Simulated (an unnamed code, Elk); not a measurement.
## SnH: X-ray structure factors from the self-consistent density

Structure refinements treat a crystal as free atoms side by side. For a made-up structure of SnH (cell and positions from a PBE relaxation) the runs below show what the calculated density changes in F(hkl).

Program: Elk 11.2.3 (patched build). Level of theory: DFT, PBE, all-electron APW+lo, Dirac cores, scalar-relativistic bands, static density, no spin. Results are calculated unless marked as measured.

The structure was built from a prototype and need not be the compound's stable phase.

### Step 1. Set-up

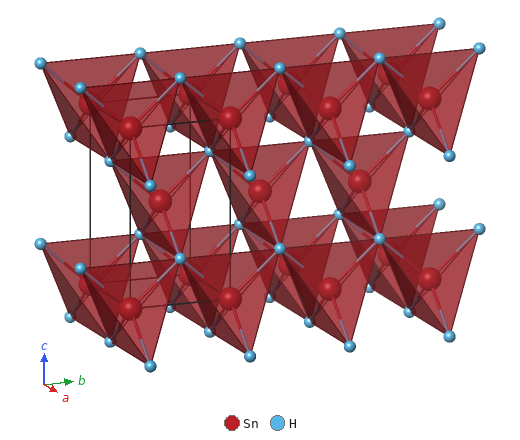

Start, viewed slightly off an axis; tin red, hydrogen blue. 1×3×1 cells are drawn. This picture shows the conventional cell, with its axes. Some periodic images of atoms are drawn too.

Structure file:

```cif
data_structure
_symmetry_space_group_name_H-M 'I-4m2'
_symmetry_Int_Tables_number 119
_cell_length_a 3.4045
_cell_length_b 3.4045
_cell_length_c 5.9061
_cell_angle_alpha 90.000
_cell_angle_beta 90.000
_cell_angle_gamma 90.000
_cell_volume 68.45
loop_
_atom_site_label
_atom_site_type_symbol
_atom_site_symmetry_multiplicity
_atom_site_Wyckoff_symbol
_atom_site_fract_x
_atom_site_fract_y
_atom_site_fract_z
_atom_site_occupancy
Sn1 Sn 2 a 0.00000 0.00000 0.00000 1
H1 H 2 c 0.00000 0.50000 0.25000 1
```

### Step 2. Ground state and structure factors

An all-electron density is needed, since X-rays see the cores too. Task 0 finds the density and task 195 Fourier-transforms it; tshift is off so that phases refer to the origin typed.

File elk.in:

```
tasks
  0
  195

xctype
  20

spinpol
  .false.

rgkmax
  7.0

gmaxvr
  14.0

lmaxo
  7

lmaxapw
  8

swidth
  0.002

tshift
  .false.

ramdisk
  .false.

hmaxvr
  5.5

maxscl
  120

epspot
  1e-06

sppath
  './'

avec
  -3.21675219039 3.21675219039 5.58043793848
  3.21675219039 -3.21675219039 5.58043793848
  3.21675219039 3.21675219039 -5.58043793848

atoms
  2
  'Sn.in'
  1
  0.0000000000 0.0000000000 0.0000000000   0.000000 0.000000 0.000000
  'H.in'
  1
  0.7500000000 0.2500000000 0.5000000000   0.000000 0.000000 0.000000

ngridk
  9 9 9
```

Started as:

```console
OMP_NUM_THREADS=4 elk
```

Numbers of over 12 decimals in the logs are rounded to 6 here.

What it wrote:

```text
┌─────────────────────────┐
│ Elk code version 11.2.3 │
└─────────────────────────┘

All units are atomic (Hartree, Bohr, etc.)

┌─────────────────────────────────────────────────┐
│ Ground-state run starting from atomic densities │
└─────────────────────────────────────────────────┘

Lattice vectors :
  -3.216752190       3.216752190       5.580437938
   3.216752190      -3.216752190       5.580437938
   3.216752190       3.216752190      -5.580437938

Reciprocal lattice vectors :
 -0.4445135447E-16  0.9766349621      0.5629652526
  0.9766349621     -0.4445135447E-16  0.5629652526
  0.9766349621      0.9766349621      0.4028374363E-17

Unit cell volume      :    230.9742070
Brillouin zone volume :    1.073930361

Muffin-tin inner radius fraction :   0.1000000000E-01

Nuclei treated as point charges

Species : 1 (Sn)
 parameters loaded from : Sn.in
 name : tin
 nuclear charge    :   -50.00000000
 electronic charge :    50.00000000
 atomic mass :    216395.0922
 muffin-tin radius :    2.600000000
 number of radial points in muffin-tin :   1193
 inner part over the whole radius :   0.9914297220E-02
 number on inner part of muffin-tin    :    850
 approximate nuclear radius :   0.8828114845E-04
 number of mesh points to nuclear radius :    428
 atomic positions (lattice), magnetic fields (Cartesian) :
  1 :   0.00000000  0.00000000  0.00000000    0.00000000  0.00000000  0.00000000

Species : 2 (H)
 parameters loaded from : H.in
 name : hydrogen
 nuclear charge    :   -1.000000000
 electronic charge :    1.000000000
 atomic mass :    1837.362221
 muffin-tin radius :    1.400000000
 number of radial points in muffin-tin :    393
 inner part over the whole radius :   0.9705542320E-02
 number on inner part of muffin-tin    :    258
 approximate nuclear radius :   0.2766748019E-04
 number of mesh points to nuclear radius :     78
 atomic positions (lattice), magnetic fields (Cartesian) :
  1 :   0.75000000  0.25000000  0.50000000    0.00000000  0.00000000  0.00000000

Total number of atoms per unit cell :    2
Total muffin-tin volume :    85.11621696
 ratio of muffin-tin to unit cell volume :   0.3685096188

Spin treatment :
 spin-unpolarised

Number of Bravais lattice symmetries :   16
Number of crystal symmetries         :    8
Crystal has no inversion symmetry
Complex Hermitian eigensolver will be used

k-point grid :      9     9     9
k-point offset :    0.000000000       0.000000000       0.000000000
k-point set is reduced with full crystal symmetry group
Total number of k-points :      115

Muffin-tin radius times maximum |G+k| :    7.000000000
 using average radius
Maximum |G+k| for APW functions       :    3.500000000
Maximum (1/2)|G+k|²                   :    6.125000000
Maximum |G| for potential and density :    14.00000000
Constant for pseudocharge density :    9
 order of it for each species :   16  16
 order of it for pair densities of each species (exact exchange by exxq0 0: 17) :   16   4
Radial integration step length :    1

G-vector grid sizes :     35    35    35
Number of G-vectors :    10717

Maximum angular momentum used for
 APW functions            :    8
 outer part of muffin-tin :    7
 inner part of muffin-tin :    2

Total nuclear charge    :   -51.00000000
Total core charge       :    30.00000000
Total valence charge    :    21.00000000
Total excess charge     :    0.000000000
Total electronic charge :    51.00000000

Effective Wigner radius, rₛ :    1.026364368

Number of empty states         :      8
Total number of valence states :     19
Total number of core states    :     30

Third-order local-orbitals added for an l without core states : T
Total number of local-orbitals :     25

Exchange-correlation functional :     20     0     0
 Perdew-Burke-Ernzerhof, Phys. Rev. Lett. 77, 3865 (1996)
 gradient requirement :    1
 generalised gradient approximation (GGA)

Smearing type :    3
 Fermi-Dirac
Smearing width :   0.2000000000E-02
Effective electronic temperature (K) :    631.5500496

Mixing type :    3
[...]
Hartree                     :      1913.3572050822
 Madelung                    :     -7506.8892146064
 xc potential                :     -217.14093301790
 exchange                    :     -162.91247699266
 correlation                 :     -2.724015
 electron entropic           :    -0.19330848457359E-03
 total energy                :     -6180.2731610062

Density of states at Fermi energy :    14.28254061
 (states/Hartree/unit cell)

Estimated indirect band gap :   0.3749466105E-02
 from k-point 10 to k-point 59
Estimated direct band gap   :   0.3381723812E-01
 at k-point 61

Charges :
 core                        :    30.00000000
 valence                     :    21.00000000
 interstitial                :    2.264657065
 muffin-tins (core leakage)
  species : 1 (Sn)
   atom 1                    :    47.90238484     (  0.6712137462E-04)
  species : 2 (H)
   atom 1                    :   0.8329580923     (   0.000000000    )
 total in muffin-tins        :    48.73534293
 total calculated charge     :    50.99965466
 total charge                :    51.00000000
 error                       :   0.3453386533E-03

RMS change in Kohn-Sham potential (target) :    56.59757827     (  0.1000000000E-05)
Absolute change in total energy (target)   :   0.3800075858     (  0.1000000000E-03)

[... loops 3 to 18 left out ...]

┌──────────────────┐
│ Loop number : 19 │
└──────────────────┘

Energies :
 Fermi                       :     0.199288
 sum of occupied eigenvalues :     -3733.1340389630
 electron kinetic            :      6505.5262622095
 core electron kinetic       :      6268.1842416484
 Coulomb                     :     -12519.488632538
 Coulomb potential           :     -10022.461088453
 nuclear-nuclear             :     -592.02490338026
 electron-nuclear            :     -13842.828108163
 Hartree                     :      1915.3643790058
 Madelung                    :     -7508.2580883110
 xc potential                :     -216.19921271910
 exchange                    :     -162.94146487783
 correlation                 :     -2.727876
 electron entropic           :    -0.28191502279465E-03
 total energy                :     -6179.6319926830

Density of states at Fermi energy :    21.84694805
 (states/Hartree/unit cell)

Estimated indirect band gap :   0.1952945221E-02
 from k-point 51 to k-point 35
Estimated direct band gap   :   0.4612465394E-01
 at k-point 38

Charges :
 core                        :    30.00000000
 valence                     :    21.00000000
 interstitial                :    2.269032033
 muffin-tins (core leakage)
  species : 1 (Sn)
   atom 1                    :    48.01826442     (  0.6547089091E-04)
  species : 2 (H)
   atom 1                    :   0.7127035469     (   0.000000000    )
 total in muffin-tins        :    48.73096797
 total calculated charge     :    50.99970521
 total charge                :    51.00000000
 error                       :   0.2947876931E-03

RMS change in Kohn-Sham potential (target) :   0.5192039840E-06 (  0.1000000000E-05)
Absolute change in total energy (target)   :   0.9142722774E-06 (  0.1000000000E-03)

Convergence targets achieved

┌──────────────────┐
│ Loop number : 20 │
└──────────────────┘

Energies :
 Fermi                       :     0.199288
 sum of occupied eigenvalues :     -3733.1340389527
 electron kinetic            :      6505.5262622623
 core electron kinetic       :      6268.1842417017
 Coulomb                     :     -12519.488632571
 Coulomb potential           :     -10022.461088482
 nuclear-nuclear             :     -592.02490338026
 electron-nuclear            :     -13842.828108199
 Hartree                     :      1915.3643790085
 Madelung                    :     -7508.2580883296
 xc potential                :     -216.19921273314
 exchange                    :     -162.94146487814
 correlation                 :     -2.727876
 electron entropic           :    -0.28191502219111E-03
 total energy                :     -6179.6319926633

Density of states at Fermi energy :    21.84694797
 (states/Hartree/unit cell)

Estimated indirect band gap :   0.1952945282E-02
 from k-point 51 to k-point 35
Estimated direct band gap   :   0.4612465397E-01
 at k-point 29

Charges :
 core                        :    30.00000000
 valence                     :    21.00000000
 interstitial                :    2.269032034
 muffin-tins (core leakage)
  species : 1 (Sn)
   atom 1                    :    48.01826442     (  0.6547089019E-04)
  species : 2 (H)
   atom 1                    :   0.7127035468     (   0.000000000    )
 total in muffin-tins        :    48.73096797
 total calculated charge     :    50.99970521
 total charge                :    51.00000000
 error                       :   0.2947876926E-03

┌──────────────────────────────┐
│ Self-consistent loop stopped │
└──────────────────────────────┘

Wrote STATE.OUT
```

Run time: 14 s. Hardware: 4 threads of Intel Xeon 6975P-C (Granite Rapids), shared host; peak memory 0.17 GiB; 46 s of CPU time.

SFACRHO.OUT:

```text

h k l indices transformed by vhmat matrix:
   1.000000000       0.000000000       0.000000000    
   0.000000000       1.000000000       0.000000000    
   0.000000000       0.000000000       1.000000000    

      h      k      l  multipl.   |H|            Re(F)            Im(F)           |F|

      0      0      0      1   0.0000000       51.000000     -0.23630815E-16   51.000000    
      1      1     -1      2   1.1259305       41.463284      0.10771115E-15   41.463284    
      0     -1      0      4   1.1272736       42.106165     -0.65667706       42.111286    
     -1      0      0      4   1.1272736       42.106165      0.65667706       42.111286    
      0      0      1      4   1.3811704       39.236353      0.50530554E-16   39.236353    
     -2      0      1      8   1.7819515       36.809059      0.55854637E-16   36.809059    
      2      1     -2      4   1.9509446       35.122876     -0.27702633       35.123968    
     -1     -2      1      4   1.9509446       35.122876      0.27702633       35.123968    
     -1      1      1      4   1.9532699       35.410126     -0.22378689E-16   35.410126    
     -2     -2      2      2   2.2518610       33.033579      0.11624189E-15   33.033579    
      0     -2      2      4   2.2545472       32.634313      0.15699335E-01   32.634317    
      2      0      0      4   2.2545472       32.634313     -0.15699335E-01   32.634317    
      1      0     -2      8   2.2552182       32.810372     -0.20360395       32.811004    
      2     -1      0      8   2.2552182       32.810372      0.20360395       32.811004    
     -2     -2      1      8   2.6416869       29.994583     -0.11479778E-15   29.994583    
      3      0     -1      8   2.7606970       29.369059     -0.12046683       29.369306    
      0     -3      2      8   2.7606970       29.369059      0.12046683       29.369306    
     -2      2      0      4   2.7623408       29.467069      0.18065800E-16   29.467069
```

Elk indexes on the primitive cell of elk.in and gives |H| = 4π sin θ/λ in inverse bohr. Below, one row stands for each form hkl of the conventional cell (m members, Friedel mates merged), F is for one primitive cell and the density is static (no thermal factor). Free-atom factors are Waasmaier and Kirfel's, and R is Σm||F|−|F'||/Σm|F|.

```
hkl   m  sin θ/λ (Å⁻¹)  abs F, DFT  neutral atoms   diff.  abs of complex diff.
002   2          0.169      41.463         41.555  -0.092                 0.092
101   8          0.170      42.111         42.123  -0.012                 0.082
110   4          0.208      39.236         39.396  -0.160                 0.160
112   8          0.268      36.809         36.791  +0.019                 0.019
103   8          0.293      35.124         35.135  -0.011                 0.018
200   4          0.294      35.410         35.378  +0.032                 0.032
004   2          0.339      33.034         33.050  -0.016                 0.016
202   8          0.339      32.634         32.642  -0.008                 0.017
211  16          0.339      32.811         32.831  -0.020                 0.023
114   8          0.397      29.995         30.004  -0.010                 0.010
213  16          0.415      29.369         29.363  +0.006                 0.007
220   4          0.415      29.467         29.470  -0.003                 0.003
105   8          0.448      28.021         28.014  +0.007                 0.008
204   8          0.448      28.112         28.101  +0.011                 0.015
222   8          0.449      27.904         27.896  +0.007                 0.007
301   8          0.449      28.006         27.990  +0.016                 0.016
310   8          0.464      27.303         27.291  +0.012                 0.012
312  16          0.494      26.386         26.356  +0.029                 0.029
006   2          0.508      25.773         25.745  +0.027                 0.027
303   8          0.509      25.817         25.792  +0.025                 0.026
215  16          0.536      24.936         24.905  +0.031                 0.032
224   8          0.536      24.994         24.956  +0.038                 0.038
```

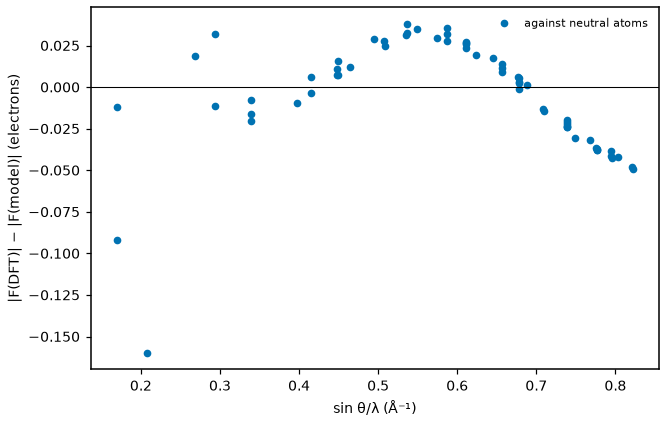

Difference between the calculated structure factors and the independent-atom ones.

### Step 3. The highest occupied states alone

An energy window below the Fermi level keeps the highest occupied states, to see at which angles they scatter; shallow core shells can lie inside it and anion s states outside. No new self-consistency is needed.

Changes to elk.in since step 2:

```diff
@@ -1,3 +1,2 @@
 tasks
-  0
   195
@@ -40,2 +39,5 @@
 
+wsfac
+  -0.168210 0.499290
+
 sppath
```

Started as:

```console
OMP_NUM_THREADS=4 elk
```

What it wrote:

```text
┌─────────────────────────────────┐
│ Elk code version 11.2.3 started │
└─────────────────────────────────┘

Info(readinput): the functional depends on the density's gradient
 muffin-tin radial points multiplied by    2.00000
 (not where nrmtscf is given)

┌────────────────────┐
│ Current task : 195 │
└────────────────────┘

Info(sfacrho): density structure factors written to SFACRHO.OUT

 Energy window :  -0.1682100000      0.4992900000

┌──────────────────┐
│ Elk code stopped │
└──────────────────┘
```

Wall time 1.4 s (4 threads); peak memory 0.17 GiB; 2.2 s of CPU time.

States within 10 eV below the Fermi level hold 4.81 electrons; any levels below the window count with the cores, and a count that is not whole means the window cuts a band. Their amplitudes can exceed the total, where window and core parts have opposite phase:

```csv
hkl,sin θ/λ (Å⁻¹),"abs F, window","abs F, all"
002,0.169,0.097,41.463
101,0.170,0.824,42.111
110,0.208,0.447,39.236
112,0.268,0.235,36.809
103,0.293,0.292,35.124
200,0.294,0.187,35.410
004,0.339,0.109,33.034
202,0.339,0.261,32.634
211,0.339,0.216,32.811
114,0.397,0.140,29.995
```

[end of part 1 of 2]

[Logs are printed without paths, hosts, clocks, repeated set-up lines and the standing remarks that a program may print on its own settings, such as how far it seeks lower states.]

[Hosts, paths, dates, database ids (printed as entryN), source tags and the programs' standing remarks are cut or masked in the printed files.]
